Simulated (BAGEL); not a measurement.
# A workflow on BH2O2F (SMILES OB(O)F)

We compute a single-point energy (HF/6-31G*), then the energy (NEVPT2(2,2)/6-31G*), then the energy (CASPT2(2,2)/6-31G*) of BH2O2F. 

The results are computed with BAGEL 1.2.2.

1 further run of the same task is left out (set aside as unsound or not needed).

## Step 1: Starting point

The species is BH2O2F (6 atoms), meant as a singlet with charge 0. SMILES: `OB(O)F`. The O1–H5 distance was set to 1.536 Å, away from the relaxed value. At this shape a bond of the SMILES string is far longer than usual.

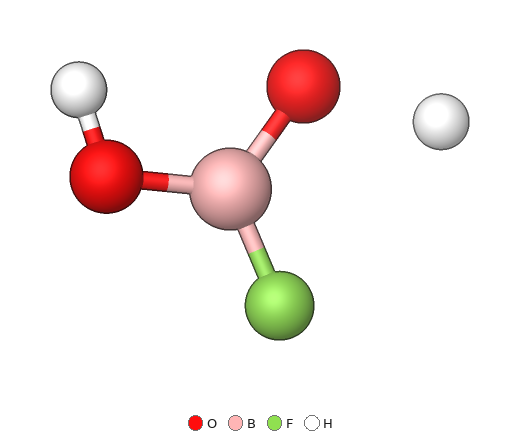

The structure, seen from a chosen angle (oxygen red, boron pink, fluorine green, hydrogen white).

## Step 2: A single-point energy at HF/6-31G(d) (density fitting with svp-jkfit, spherical functions) (run 1)

File input.json:

```json
{ "bagel" : [

{
  "title" : "molecule",
  "basis" : "6-31gs.json",
  "df_basis" : "svp-jkfit",
  "angstrom" : "true",
  "geometry" : [
    { "atom" : "O", "xyz" : [   -0.044643,    0.913938,    0.167155 ] },
    { "atom" : "B", "xyz" : [    0.409057,   -0.364562,    0.269055 ] },
    { "atom" : "O", "xyz" : [    1.422257,   -0.692262,    1.101655 ] },
    { "atom" : "F", "xyz" : [   -0.140243,   -1.337662,   -0.457645 ] },
    { "atom" : "H", "xyz" : [   -1.198900,    1.066100,   -0.834300 ] },
    { "atom" : "H", "xyz" : [    1.758857,    0.065138,    1.585555 ] }
  ]
},
{ "title" : "hf" },
{ "title" : "print", "file" : "orbitals.molden", "orbitals" : "true" }

]}
```

The basis set 6-31G* is read from a file made from the Basis Set Exchange's data (not shown).

Command:

```bash
$ BAGEL_NUM_THREADS=1 BAGEL input.json > input.out
```

Log:

```text
* using 1 threads per process

  ===============================================================
  ===============================================================

  *** Geometry ***

  { "atom" : "O", "xyz" : [     -0.084363,      1.727093,      0.315877 ] },
  { "atom" : "B", "xyz" : [      0.773006,     -0.688922,      0.508440 ] },
  { "atom" : "O", "xyz" : [      2.687676,     -1.308186,      2.081826 ] },
  { "atom" : "F", "xyz" : [     -0.265021,     -2.527815,     -0.864824 ] },
  { "atom" : "H", "xyz" : [     -2.265593,      2.014637,     -1.576599 ] },
  { "atom" : "H", "xyz" : [      3.323758,      0.123093,      2.996265 ] },

  Number of auxiliary basis functions:      342

  Since a DF basis is specified, we compute 2- and 3-index integrals:
    o Being stored without compression. Storage requirement is 0.010 GB

  Number of basis functions:       60
  Number of electrons      :       32

    * METHOD: MOLECULE                             0.10

  *** RHF ***

  === Nuclear Repulsion ===
   112.2045470338

      * DIIS with orbital gradients will be used.

  === RHF iteration (6-31gs.json) ===
      0       -274.73115298          0.03361671           0.02
      1       -274.92627492          0.02312779           0.02
      2       -275.05158049          0.00270753           0.02
      3       -275.05378263          0.00151410           0.02
      4       -275.05448533          0.00025453           0.02
      5       -275.05453328          0.00008649           0.02
      6       -275.05453869          0.00003670           0.02
      7       -275.05453943          0.00001291           0.02
      8       -275.05453957          0.00000568           0.02
      9       -275.05453961          0.00000238           0.02
     10       -275.05453961          0.00000117           0.02
     11       -275.05453961          0.00000041           0.02
     12       -275.05453961          0.00000013           0.02
     13       -275.05453961          0.00000006           0.02
     14       -275.05453961          0.00000002           0.02
     15       -275.05453961          0.00000001           0.02
    * SCF iteration converged.

    * Permanent dipole moment:
           (    0.401858,    -0.821226,     0.164925) a.u.

    * METHOD: HF                                   0.39

    * METHOD: PRINT                                0.01

  ===============================================================
```

Run time: 0.62 s. Hardware: 1 thread of Arm Neoverse V1, shared host; peak memory 0.15 GiB.

## Step 3: The energy at NEVPT2(2,2)/6-31G(d) (density fitting with svp-jkfit, spherical functions) (run 2)

File calc.json:

```json
{ "bagel" : [

{
  "title" : "molecule",
  "basis" : "6-31gs.json",
  "df_basis" : "svp-jkfit",
  "angstrom" : "true",
  "geometry" : [
    { "atom" : "O", "xyz" : [   -0.044643,    0.913938,    0.167155 ] },
    { "atom" : "B", "xyz" : [    0.409057,   -0.364562,    0.269055 ] },
    { "atom" : "O", "xyz" : [    1.422257,   -0.692262,    1.101655 ] },
    { "atom" : "F", "xyz" : [   -0.140243,   -1.337662,   -0.457645 ] },
    { "atom" : "H", "xyz" : [   -1.198900,    1.066100,   -0.834300 ] },
    { "atom" : "H", "xyz" : [    1.758857,    0.065138,    1.585555 ] }
  ]
},
{ "title" : "hf" },
{ "title" : "casscf", "nstate" : 1, "nact" : 2, "nclosed" : 15, "active" : [15, 17], "maxiter" : 200, "natocc" : "true" },
{ "title" : "nevpt2", "nstate" : 1, "nact" : 2, "nclosed" : 15, "active" : [15, 17], "maxiter" : 200, "natocc" : "true", "ncore" : 4 },
{ "title" : "print", "file" : "orbitals.molden", "orbitals" : "true" }

]}
```

The basis set 6-31G* is read from a file made from the Basis Set Exchange's data (not shown).

Command:

```bash
$ BAGEL_NUM_THREADS=1 BAGEL calc.json > calc.out
```

Log:

```text
* using 1 threads per process

  ===============================================================
  ===============================================================

  *** Geometry ***

  { "atom" : "O", "xyz" : [     -0.084363,      1.727093,      0.315877 ] },
  { "atom" : "B", "xyz" : [      0.773006,     -0.688922,      0.508440 ] },
  { "atom" : "O", "xyz" : [      2.687676,     -1.308186,      2.081826 ] },
  { "atom" : "F", "xyz" : [     -0.265021,     -2.527815,     -0.864824 ] },
  { "atom" : "H", "xyz" : [     -2.265593,      2.014637,     -1.576599 ] },
  { "atom" : "H", "xyz" : [      3.323758,      0.123093,      2.996265 ] },

  Number of auxiliary basis functions:      342

  Since a DF basis is specified, we compute 2- and 3-index integrals:
    o Being stored without compression. Storage requirement is 0.010 GB

  Number of basis functions:       60
  Number of electrons      :       32

    * METHOD: MOLECULE                             0.10

  *** RHF ***

  === Nuclear Repulsion ===
   112.2045470338

      * DIIS with orbital gradients will be used.

  === RHF iteration (6-31gs.json) ===
      0       -274.73115298          0.03361671           0.02
      1       -274.92627492          0.02312779           0.02
      2       -275.05158049          0.00270753           0.02
      3       -275.05378263          0.00151410           0.02
      4       -275.05448533          0.00025453           0.02
      5       -275.05453328          0.00008649           0.02
[... 8 lines of this table left out ...]
     14       -275.05453961          0.00000002           0.02
     15       -275.05453961          0.00000001           0.02
    * SCF iteration converged.

    * Permanent dipole moment:
           (    0.401858,    -0.821226,     0.164925) a.u.

    * METHOD: HF                                   0.39

  ---------------------------
      CASSCF calculation
  ---------------------------

    ==== Active orbitals : =====
         Orbital 15
         Orbital 17
    ============================

    * nstate   :      1
    * nclosed  :     15
    * nact     :      2
    * nvirt    :     43
  === CASSCF iteration (6-31gs.json) ===

    * Using the second-order algorithm

      0  0      -275.07273670     4.68e-03      0.01

      1  0      -275.10043474     3.44e-03      0.12

      2  0      -275.10784261     1.12e-03      0.13

[... 21 lines of this table left out ...]

     14  0      -275.10825110     5.91e-09      0.10

    * Second-order optimization converged. *

     guess   0:   closed 1.                   open ..

  === FCI iteration ===

      0  0      -275.05024415     1.04e-01      0.00
      1  0      -275.10556671     1.91e-02      0.00
      2  0 *    -275.10825110     3.88e-16      0.00

     * ci vector, state   0, <S^2> = 0.0000
       2.     0.9625018340
       .2    -0.2712751731

    * METHOD: CASSCF                               1.76

    * freezing 4 orbitals

  === DF-NEVPT2 calculation ===

    * 3-index integral transformation done
    * assembly done

      NEVPT2 correlation energy:   -0.5698164698      0.08

          (+0)     -0.4935346345
          (+0)'    -0.0274333551
          (+1)     -0.0095134934
          (+1)'    -0.0000000000
          (+2)     -0.0005593097
          (-1)     -0.0359672192
          (-1)'     0.0000000000
          (-2)     -0.0028084579

      NEVPT2 total energy:       -275.6780675746

    * METHOD: NEVPT2                               0.13

    * METHOD: PRINT                                0.01

  ===============================================================
```

Run time: 2.5 s. Hardware: 1 thread of Arm Neoverse V1, shared host; peak memory 0.15 GiB.

## Step 4: A single-point energy at CASPT2(2,2)/6-31G(d) (density fitting with svp-jkfit, spherical functions) (run 3)

File job.json:

```json
{ "bagel" : [

{
  "title" : "molecule",
  "basis" : "6-31gs.json",
  "df_basis" : "svp-jkfit",
  "angstrom" : true,
  "geometry" : [
    { "atom" : "O", "xyz" : [      -0.044643,       0.913938,       0.167155 ] },
    { "atom" : "B", "xyz" : [       0.409057,      -0.364562,       0.269055 ] },
    { "atom" : "O", "xyz" : [       1.422257,      -0.692262,       1.101655 ] },
    { "atom" : "F", "xyz" : [      -0.140243,      -1.337662,      -0.457645 ] },
    { "atom" : "H", "xyz" : [      -1.198900,       1.066100,      -0.834300 ] },
    { "atom" : "H", "xyz" : [       1.758857,       0.065138,       1.585555 ] }
  ]
},

{ "title" : "hf" },

{ "title" : "casscf", "nstate" : 1, "nact" : 2, "nclosed" : 15, "active" : [15, 17], "maxiter" : 200, "natocc" : true },

{ "title" : "print", "file" : "orbitals.molden", "orbitals" : true },

{ "title" : "smith", "method" : "caspt2", "ms" : true, "xms" : true, "sssr" : true, "shift" : 0.2, "shift_imag" : true, "ncore" : 4 }

]}
```

The basis set 6-31G* is read from a file made from the Basis Set Exchange's data (not shown).

Command:

```bash
$ BAGEL_NUM_THREADS=1 BAGEL job.json > job.out
```

Log:

```text
* using 1 threads per process

  ===============================================================
  ===============================================================

  *** Geometry ***

  { "atom" : "O", "xyz" : [     -0.084363,      1.727093,      0.315877 ] },
  { "atom" : "B", "xyz" : [      0.773006,     -0.688922,      0.508440 ] },
  { "atom" : "O", "xyz" : [      2.687676,     -1.308186,      2.081826 ] },
  { "atom" : "F", "xyz" : [     -0.265021,     -2.527815,     -0.864824 ] },
  { "atom" : "H", "xyz" : [     -2.265593,      2.014637,     -1.576599 ] },
  { "atom" : "H", "xyz" : [      3.323758,      0.123093,      2.996265 ] },

  Number of auxiliary basis functions:      342

  Since a DF basis is specified, we compute 2- and 3-index integrals:
    o Being stored without compression. Storage requirement is 0.010 GB

  Number of basis functions:       60
  Number of electrons      :       32

    * METHOD: MOLECULE                             0.10

  *** RHF ***

  === Nuclear Repulsion ===
   112.2045470338

[... 8 lines left out ...]
    * SCF iteration converged.
[... 1 line left out ...]
    * Permanent dipole moment:
[... 27 lines left out ...]
    * Second-order optimization converged. *
[... 9 lines left out ...]
     * ci vector, state   0, <S^2> = 0.0000
[... 16 lines left out ...]
    * Zeroth order energy : state  0       -0.9298222132

    * CASPT2 iteration is performed using orthogonal basis

      -------------------------------------------  CASPT2 iteration  ---------------------------------------------------
       #      aibj      arbs      arbi      airj      risj      airs      arst      rist         Etot      error   time
      ------------------------------------------------------------------------------------------------------------------

       0  -0.49253  -0.00336  -0.03673  -0.00996  -0.00071  -0.02575  -0.00000  -0.00000   -0.5690406  0.0014972   0.05
       1  -0.49265  -0.00338  -0.03685  -0.01003  -0.00074  -0.02601  -0.00000  -0.00000   -0.5696670  0.0001660   0.05
       2  -0.49266  -0.00338  -0.03684  -0.01003  -0.00074  -0.02603  -0.00000  -0.00000   -0.5696763  0.0000290   0.05
       3  -0.49266  -0.00338  -0.03684  -0.01003  -0.00074  -0.02603  -0.00000  -0.00000   -0.5696765  0.0000056   0.05
       4  -0.49266  -0.00338  -0.03684  -0.01003  -0.00074  -0.02603   0.00000  -0.00000   -0.5696765  0.0000009   0.05

      ------------------------------------------------------------------------------------------------------------------

    * CASPT2 energy : state  0     -275.6797179290
        w/o shift correction       -275.6779276310
        reference weight              0.8701706889

    * METHOD: SMITH                                0.35

  ===============================================================
```

Run time: 2.7 s. Hardware: 1 thread of Arm Neoverse V1, shared host; peak memory 0.15 GiB.

## Step 5: Outcome

| quantity | value |
| --- | --- |
| run 1, HF/6-31G*: total energy | -275.05454 Eh |
| run 1, HF/6-31G*: dipole moment | 2.36 D |
| run 1, HF/6-31G*: HOMO energy | -13.71 eV |
| run 1, HF/6-31G*: LUMO energy | 1.13 eV |
| run 1, HF/6-31G*: HOMO–LUMO gap | 14.85 eV |
| run 2, NEVPT2(2,2)/6-31G*: total energy | -275.67807 Eh |
| run 3, CASPT2(2,2)/6-31G*: total energy | -275.67972 Eh |
